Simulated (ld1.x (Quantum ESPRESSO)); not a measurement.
# Pseudopotential generation for technetium: TM, PBE

Aim: build the potential from the settings below, then test how well it stands in for the atom: other configurations, scattering, ghost states and the plane-wave cutoff that it needs.

The numbers are computed with ld1.x (Quantum ESPRESSO) 7.5 (PBE, scalar-relativistic, spin-unpolarised reference atom).

### Step 1. The design

Typed settings, in words:

* element: technetium (Tc, Z = 43)
* type: norm-conserving Troullier–Martins (Kleinman–Bylander form)
* frozen core: [Kr]
* valence charge: 7
* reference configuration: 4d5 5s2 5p0
* partial waves: 5s (bound): rc 2.35 bohr; 5p (bound, empty): rc 2.70 bohr; 4d (bound): rc 2.20 bohr
* local potential: the d channel
* core correction: a·sin(br)/r model core inside 1.05 bohr

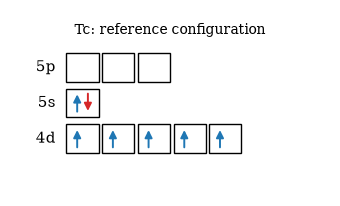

The outer shells as boxes. The arrows follow Hund's rule for the drawing; the calculation itself is spin-unpolarised.

The nodes and maxima of the atom's own shells, from an earlier all-electron run, set the scale for the radii.

All-electron outer shells of the reference configuration (PBE, scalar-relativistic, ld1.x):

| shell | level (eV) | outermost node (bohr) | outermost maximum (bohr) |
| --- | --- | --- | --- |
| 4s | -73.38 | 0.50 | 0.95 |
| 4p | -45.34 | 0.51 | 1.03 |
| 4d | -6.66 | 0.50 | 1.27 |
| 5s | -5.04 | 1.28 | 2.72 |
| 5p | -1.40 | 1.45 | 3.67 |

### Step 2. Generating the potential

Contents of Tc.in:

```
 &input
   title='Tc', zed=43., rel=1, dft='PBE', iswitch=3,
   config='[Kr] 4d5 5s2 5p0',
   nld=3, rlderiv=2.95, eminld=-2.0, emaxld=5.0, deld=0.02
 /
 &inputp
   pseudotype=2, tm=.true., lloc=2,
   nlcc=.true., rcore=1.05,
   file_pseudopw='Tc.UPF', file_wfcaegen='ae.wfc', file_wfcncgen='nc.wfc', file_beta='beta', file_chi='chi'
 /
3
5S  1  0   2.00   0.00  2.35  2.35  0.0
5P  2  1   0.00   0.00  2.70  2.70  0.0
4D  3  2   5.00   0.00  2.20  2.20  0.0
 &test
   configts(1)='4d5 5s2 5p0'
 /
```

Run with:

```console
$ ld1.x < Tc.in > Tc.out
```

Output in Tc.out (without the banner and most projector matrices):

```text
     Program LD1 v.7.5
     --------------------------- All-electron run ----------------------------

     Tc
     scalar relativistic calculation

     atomic number is 43.00
     dft =PBE   lsd =0 sic =0 latt =0  beta=0.20 tr2=1.0E-14
     Exchange-correlation= PBE
                           (   1   4   3   4   0   0   0)
     mesh =1231 r(mesh) = 100.86670 a.u. xmin = -7.00 dx = 0.01250
     1 Ry =  13.60569312 eV, c = 137.03599908

     n l     nl                  e(Ry)          e(Ha)          e(eV)
     1 0     1S 1( 2.00)     -1533.8247      -766.9124    -20868.7484
     2 0     2S 1( 2.00)      -218.8342      -109.4171     -2977.3903
     2 1     2P 1( 6.00)      -195.8504       -97.9252     -2664.6804
     3 0     3S 1( 2.00)       -38.1192       -19.0596      -518.6378
     3 1     3P 1( 6.00)       -30.5742       -15.2871      -415.9830
     4 0     4S 1( 2.00)        -5.3933        -2.6966       -73.3789
     4 1     4P 1( 6.00)        -3.3326        -1.6663       -45.3425
     3 2     3D 1(10.00)       -18.3662        -9.1831      -249.8853
     4 2     4D 1( 5.00)        -0.4896        -0.2448        -6.6620
     5 0     5S 1( 2.00)        -0.3706        -0.1853        -5.0429
     5 1     5P 1( 0.00)        -0.1029        -0.0514        -1.3994

     final scf error:  3.4E-15 reached in  30 iterations

     Etot =   -8571.189731 Ry,   -4285.594865 Ha, -116616.977176 eV

     Ekin =    8850.475970 Ry,    4425.237985 Ha,  120416.860039 eV
     Encl =  -20656.530526 Ry,  -10328.265263 Ha, -281046.415320 eV
     Eh   =    3491.280887 Ry,    1745.640443 Ha,   47501.296354 eV
     Exc  =    -256.416062 Ry,    -128.208031 Ha,   -3488.718250 eV

     normalization and overlap integrals

     s(1S/1S) =  1.000000  <r> =   0.0343  <r2> =    0.0016  r(max) =   0.0224
     s(2S/2S) =  1.000000  <r> =   0.1496  <r2> =    0.0264  r(max) =   0.1257
     s(2P/2P) =  1.000000  <r> =   0.1304  <r2> =    0.0208  r(max) =   0.1004
     s(3S/3S) =  1.000000  <r> =   0.4154  <r2> =    0.1976  r(max) =   0.3730
     s(3P/3P) =  1.000000  <r> =   0.4163  <r2> =    0.2016  r(max) =   0.3638
     s(4S/4S) =  1.000000  <r> =   1.0575  <r2> =    1.2673  r(max) =   0.9525
     s(4P/4P) =  1.000000  <r> =   1.1723  <r2> =    1.5755  r(max) =   1.0266
     s(3D/3D) =  1.000000  <r> =   0.3990  <r2> =    0.1910  r(max) =   0.3131
     s(4D/4D) =  1.000000  <r> =   1.7230  <r2> =    3.6611  r(max) =   1.2697
     s(5S/5S) =  1.000000  <r> =   3.3005  <r2> =   12.5253  r(max) =   2.7218
     s(5P/5P) =  1.000000  <r> =   4.7768  <r2> =   26.9781  r(max) =   3.6741

     ------------------------ End of All-electron run ------------------------

     --------------------- Generating NC pseudopotential ---------------------

      Generating local pot.: lloc=2, matching radius rcloc =   2.2000

      Computing core charge for nlcc:

       r > 1.05 : true rho core
       r < 1.05 : rho core = a sin(br)/r    a=  11.87  b=   2.16

      Integrated core pseudo-charge :  10.19

      Wfc   5S  rcut= 2.372  Using Troullier-Martins method

      Wfc   5P  rcut= 2.688  Using Troullier-Martins method

     ------------------- End of pseudopotential generation -------------------

     [... the all-electron block is printed once more ...]


     Computing logarithmic derivative in   2.95226
     Computing logarithmic derivative in   2.95226
     Computing the partial wave expansion
     R is outside the sphere for l=    0 j= 0.00
     R is outside the sphere for l=    1 j= 0.00
       no projector for channel:   2

     ---------------------- Testing the pseudopotential ----------------------

     Tc
     scalar relativistic calculation

     atomic number is 43.00   valence charge is  7.00
     dft =PBE   lsd =0 sic =0 latt =0  beta=0.20 tr2=1.0E-14
     mesh =1231 r(mesh) = 100.86670 xmin = -7.00 dx = 0.01250

     n l     nl             e AE (Ry)        e PS (Ry)    De AE-PS (Ry)
     3 2     4D   1( 5.00)       -0.48964       -0.48965        0.00000
     1 0     5S   1( 2.00)       -0.37064       -0.37064        0.00000
     2 1     5P   1( 0.00)       -0.10285       -0.10285       -0.00000

     eps = 3.0E-15  iter = 19

     Etot =   -8571.189731 Ry,   -4285.594865 Ha, -116616.977176 eV
     Etotps =   -38.054510 Ry,     -19.027255 Ha,    -517.757986 eV

     Ekin =      22.327017 Ry,      11.163509 Ha,     303.774547 eV
     Encl =     -60.143934 Ry,     -30.071967 Ha,    -818.299909 eV
     Ehrt =      20.839583 Ry,      10.419792 Ha,     283.536976 eV
     Ecxc =     -21.914168 Ry,     -10.957084 Ha,    -298.157439 eV
     (Ecc =     -14.738533 Ry,      -7.369267 Ha,    -200.527962 eV)
     Epseu=       0.836991 Ry,       0.418495 Ha,      11.387840 eV

     ---------------------- End of pseudopotential test ----------------------
```

Run time: 2.3 s. Hardware: 1 thread of Neoverse-V2, shared host. This counts the later configuration tests of the new file too.

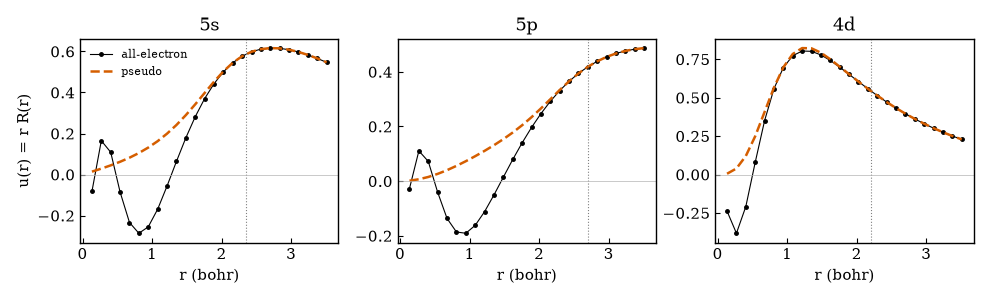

Bound waves of the atom and their pseudo partners (5s, 5p, 4d), with the matching radii dotted. The curves join 26 sampled radii, too few to resolve the innermost nodes.

(Continued in part 2 of 2.)
